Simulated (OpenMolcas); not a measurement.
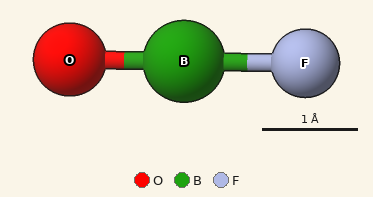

Fig. 1: The structure as given in the input (ball-and-stick view, seen at a tilt). Bond lengths as drawn: B–F 1.28 Å and B–O 1.21 Å.

## Run report: BOF (charge +1), single-point calculation

System: BOF, charge +1, multiplicity 2.
Method: CASSCF/STO-3G (OpenMolcas 26.06).

The geometry is that of the parent species in another charge or spin state. The geometry comes from this level: PBE0-D4/def2-TZVP.

**Input file**
```
* BFO CASSCF
>>> EXPORT MOLCAS_PRINT=2

&GATEWAY
  BasLib=$CurrDir
  Coord
  3
  angstrom
  O        0.983100      -0.565100       0.479900
  B        0.020300      -0.011600       0.009900
  F       -1.003400       0.576800      -0.489800
  Basis=STO-3G
  Group=NoSym

&SEWARD

&RASSCF
  FileOrb=$CurrDir/step1.RasOrb
  Spin=2
  Nactel=3 0 0
  Inactive=9
  Ras2=3
  OrbListing=Nothing
```

Run on 1 thread of Intel Xeon @ 2.90GHz (Ice Lake), 32 GiB of memory available, shared host.

Launched with:
```bash
export MOLCAS_MEM=1860
pymolcas step2.input > step2.log
```

**Log**
```
--- Start Module: gateway ---

                                              &GATEWAY

                       available to each process: 1.9 GB of memory, 1 thread

 Basis Set     1 Label: O.STO-3G
 Basis set is read from library:.
 basistype.tbl is not found

 Basis Set     2 Label: B.STO-3G
 Basis set is read from library:.
 basistype.tbl is not found

 Basis Set     3 Label: F.STO-3G
 Basis set is read from library:.
 basistype.tbl is not found

++    Symmetry information:
      ---------------------

                    Character Table for C1

                             E
                    a        1  x, y, xy, Rz, z, xz, Ry, yz, Rx, I
--

++    Basis set information:
      ----------------------

      Basis set label: O.STO-3G.........

      Electronic valence basis set:
      ------------------
      Associated Effective Charge   8.000000 au
      Associated Actual Charge      8.000000 au
      Nuclear Model: Point charge

      Shell  nPrim  nBasis  Cartesian Spherical Contaminant
         s       6       2        X
         p       3       1        X

      Basis set label: B.STO-3G.........

      Electronic valence basis set:
      ------------------
      Associated Effective Charge   5.000000 au
      Associated Actual Charge      5.000000 au
      Nuclear Model: Point charge

      Shell  nPrim  nBasis  Cartesian Spherical Contaminant
         s       6       2        X
         p       3       1        X

      Basis set label: F.STO-3G.........

      Electronic valence basis set:
      ------------------
      Associated Effective Charge   9.000000 au
      Associated Actual Charge      9.000000 au
      Nuclear Model: Point charge

      Shell  nPrim  nBasis  Cartesian Spherical Contaminant
         s       6       2        X
         p       3       1        X
--

++    Molecular structure info:
      -------------------------

                    ************************************************
                    **** Cartesian Coordinates / bohr, angstrom ****
                    ************************************************

     Center  Label                x              y              z                     x              y              z
        1      O1               1.857790      -1.067884       0.906880              0.983100      -0.565100       0.479900
        2      B2               0.038361      -0.021921       0.018708              0.020300      -0.011600       0.009900
        3      F3              -1.896151       1.089994      -0.925588             -1.003400       0.576800      -0.489800

                    ***************************************
                    *    InterNuclear Distances / bohr    *
                    ***************************************

               1 O1            2 B2            3 F3
    1 O1       0.000000
    2 B2       2.278861        0.000000
    3 F3       4.701749        2.422889        0.000000

                    *******************************************
                    *    InterNuclear Distances / angstrom    *
                    *******************************************

               1 O1            2 B2            3 F3
    1 O1       0.000000
    2 B2       1.205921        0.000000
    3 F3       2.488059        1.282137        0.000000

                    **************************************
                    *    Valence Bond Angles / degree    *
                    **************************************
                          Atom centers                 Phi
                      1 O1       2 B2       3 F3       180.00
--

            Nuclear Potential Energy             51.43895012 au

--- Stop Module: gateway /rc=_RC_ALL_IS_WELL_ ---

--- Start Module: seward ---

                                              &SEWARD

                       available to each process: 1.9 GB of memory, 1 thread

               SEWARD will generate:
                  Multipole Moment integrals up to order  2
                  Kinetic Energy integrals
                  Nuclear Attraction integrals (point charge)
                  One-Electron Hamiltonian integrals
                  Velocity integrals
                  Orbital angular momentum around ( -0.1280   0.0736  -0.0625 )
                  Velocity quadrupole around ( -0.1280   0.0736  -0.0625 )
                  Two-Electron Repulsion integrals

                   Integrals are discarded if absolute value <: 1.00E-14
                   Integral cutoff threshold is set to       <: 1.00E-16

            Nuclear Potential Energy             51.43895012 au

      Basis set specifications :
      Symmetry species         a
      Basis functions           15

--- Stop Module: seward /rc=_RC_ALL_IS_WELL_ ---

--- Start Module: rasscf ---

                                              &RASSCF

                       available to each process: 1.9 GB of memory, 1 thread

      Header of the ONEINT file:
      --------------------------

      OrdInt status: non-squared

      Cartesian coordinates in angstrom:
      -----------------------------------------------------
      No.  Label        X            Y            Z
      -----------------------------------------------------
       1   O1         0.98310000  -0.56510000   0.47990000
       2   B2         0.02030000  -0.01160000   0.00990000
       3   F3        -1.00340000   0.57680000  -0.48980000
      -----------------------------------------------------
      Nuclear repulsion energy =   51.43895012

++    Wave function specifications:
      -----------------------------

      Number of closed shell electrons          18
      Number of electrons in active shells       3
      Max number of holes in RAS1 space          0
      Max nr of electrons in RAS3 space          0
      Number of inactive orbitals                9
      Number of active orbitals                  3
      Number of secondary orbitals               3
      Spin quantum number                      0.5
      State symmetry                             1
--

++    Orbital specifications:
      -----------------------

      Symmetry species                           1
                                                 a
      Frozen orbitals                            0
      Inactive orbitals                          9
      Active orbitals                            3
      RAS1 orbitals                              0
      RAS2 orbitals                              3
      RAS3 orbitals                              0
      Secondary orbitals                         3
      Deleted orbitals                           0
      Number of basis functions                 15
--

++    CI expansion specifications:
      ----------------------------

      Number of CSFs                             8
      Number of determinants                     9
      Number of root(s) required                 1
      Root chosen for geometry opt.              1
      CI root used                               1

      highest root included in the CI            1
      max. size of the explicit Hamiltonian      8
--

++    Optimization specifications:
      ----------------------------

      RASSCF algorithm: Conventional
      Maximum number of macro iterations       200
      Maximum number of SX iterations          100
      Threshold for RASSCF energy            1.000E-08
      Threshold for max MO rotation          1.000E-01
      Threshold for max BLB element          1.000E-04
      Level shift parameter                  5.000E-01
      Make Quasi-Newton update
--

      The MO-coefficients are taken from the file:
      step1.RasOrb
      Title: RASSCF canonical orbitals for CASPT2

      Total molecular charge    1.00

      ************************************************************************************************************************
      *                                            Wave function control section                                             *
      ************************************************************************************************************************

                                         RASSCF iterations: Energy and convergence statistics
                                         ----------------------------------------------------

          iter iter root      energy       change     param      element    value   shift minimum  type update hh:mm:ss
 Nr of preliminary CI iterations:   1
        1   1    5    1  -196.00280972    0.00E+00   1.36E-01*   7  12 1  2.36E-02*  0.17   0.00    SX    NO    0:00:00
        2   1    6    1  -196.00422036   -1.41E-03*  7.90E-02    7  12 1  6.59E-03*  0.18   0.00    SX    NO    0:00:00
        3   1    6    1  -196.00470357   -4.83E-04* -5.03E-02    8  14 1  4.20E-03*  0.18   0.00    SX    NO    0:00:00
        4   1    5    1  -196.00491915   -2.16E-04* -3.51E-02    8  14 1  2.91E-03*  0.18   0.00    SX    NO    0:00:00
        5   1    5    1  -196.00502241   -1.03E-04* -8.68E-02    8  14 1  2.23E-03*  0.18   1.97    QN   YES    0:00:00
        6   1    5    1  -196.00515123   -1.29E-04* -2.07E-02    7  12 1 -2.42E-03*  0.18   1.08    QN   YES    0:00:00
        7   1    5    1  -196.00516403   -1.28E-05* -2.93E-02    7  12 1 -1.29E-03*  0.18   2.50    LS   YES    0:00:00
        8   1    5    1  -196.00516174    2.29E-06* -1.18E-02    5  15 1 -2.49E-03*  0.19   0.41    LS   YES    0:00:00
        9   1    5    1  -196.00516550   -3.75E-06*  2.45E-03    5  15 1 -1.54E-03*  0.19   1.49    QN   YES    0:00:00
       10   1    5    1  -196.00516773   -2.23E-06* -1.77E-03    7  12 1 -4.76E-04*  0.18   1.29    QN   YES    0:00:00
       11   1    4    1  -196.00516828   -5.52E-07*  1.14E-04    7  12 1 -1.19E-04*  0.18   1.13    QN   YES    0:00:00
       12   1    4    1  -196.00516833   -4.56E-08* -5.45E-05    8  14 1  5.07E-05   0.18   1.14    QN   YES    0:00:00
       13   1    4    1  -196.00516833   -4.73E-09   1.23E-05    5  15 1  1.33E-05   0.18   1.05    QN   YES    0:00:00
      Convergence after 13 iterations
       14   1    4    1  -196.00516833   -3.58E-10   1.23E-05    8  14 1  6.35E-06   0.18   1.05    QN   YES    0:00:00

      ************************************************************************************************************************
                                                      Wave function printout:
                       occupation of active orbitals, and spin coupling of open shells (u,d: Spin up or down)
      ************************************************************************************************************************

      Note: transformation to natural orbitals
      has been made, which may change the order of the CSFs.

      printout of CI-coefficients larger than  0.05 for root  1
      energy=    -196.005168
      conf/sym  111     Coeff  Weight
             1  2u0   0.99401 0.98805
             8  0u2   0.09799 0.00960

      Natural orbitals and occupation numbers for root  1
      sym 1:   1.978451   1.000000   0.021549

      ************************************************************************************************************************
      *                                                    Final results                                                     *
      ************************************************************************************************************************

++    Final optimization conditions:
      ------------------------------

      Average CI energy                            -196.00516833
      RASSCF energy for state  1                   -196.00516833
      Super-CI energy                                -0.00000000
      RASSCF energy change                           -0.00000000
      Max change in MO coefficients               1.799E-05
      Max non-diagonal density matrix element     1.232E-05
      Maximum BLB matrix element                  6.354E-06
      (orbital pair   8,  14 in symmetry   1)
      Norm of electronic gradient            1.139E-05
--

      Final state energy(ies):
      ------------------------

::    RASSCF root number  1 Total energy:   -196.00516833
      Von Neumann Entropy (Root   1) =  0.58589

      Mulliken population analysis for root number:  1
      -----------------------------------------------

++    Molecular charges:
      ------------------

      Mulliken charges per centre
      ---------------------------

                O1      B2      F3
      Total    7.9459  4.0709  8.9832

      N-E      0.0541  0.9291  0.0168

      Total electronic charge=   21.000000

      Total            charge=    1.000000
--

      Expectation values of various properties for root number:  1
      -----------------------------------------------------------

++    Molecular properties:
      ---------------------

      Charge (e):
                      =    1.0000
      Dipole Moment (debye):
      Origin of the operator (angstrom)=   -0.0677    0.0390   -0.0331
                   X=  6.0824E-01               Y= -3.4944E-01               Z=  2.9683E-01           Total=  7.6169E-01
      Center of Charge (angstrom)
                     X=    0.05891993               Y=   -0.03380063               Z=    0.02874587
      Quadrupole Moment (debye*angstrom):
      Origin of the operator (angstrom)=   -0.0677    0.0390   -0.0331
                  XX= -1.1638E+01              XY=  2.8388E-01              XZ= -6.2298E-01              YY= -1.1591E+01
                  YZ=  2.3629E-02              ZZ= -1.0801E+01
      In traceless form (debye*angstrom)
                  XX= -4.4162E-01              XY=  4.2582E-01              XZ= -9.3446E-01              YY= -3.7173E-01
                  YZ=  3.5444E-02              ZZ=  8.1336E-01
--

      Mulliken spin population analysis for root number:  1
      ---------------------------------------------------

++    Molecular charges:
      ------------------

      Mulliken spin population per centre
      ---------------------------

                O1      B2      F3
      Total    0.9269  0.0397  0.0335

      Total electronic spin=    1.000000
--

      Average orbitals are written to the RASORB file
      Natural orbitals for root   1 are written to the RASORB.1 file
      Spin density orbitals for root   1 are written to the SPDORB.1 file

--- Stop Module: rasscf /rc=_RC_ALL_IS_WELL_ ---

.##################.
.# Happy landing! #.
.##################.

    Timing: Wall=1.73 User=1.36 System=0.35
```

**Summary**

- outcome: converged
- total energy: −196.005168 hartree
- CASSCF energy: −196.005168 hartree
- basis functions: 15
- wall time: 1.9 s
- peak memory: 0.37 GiB
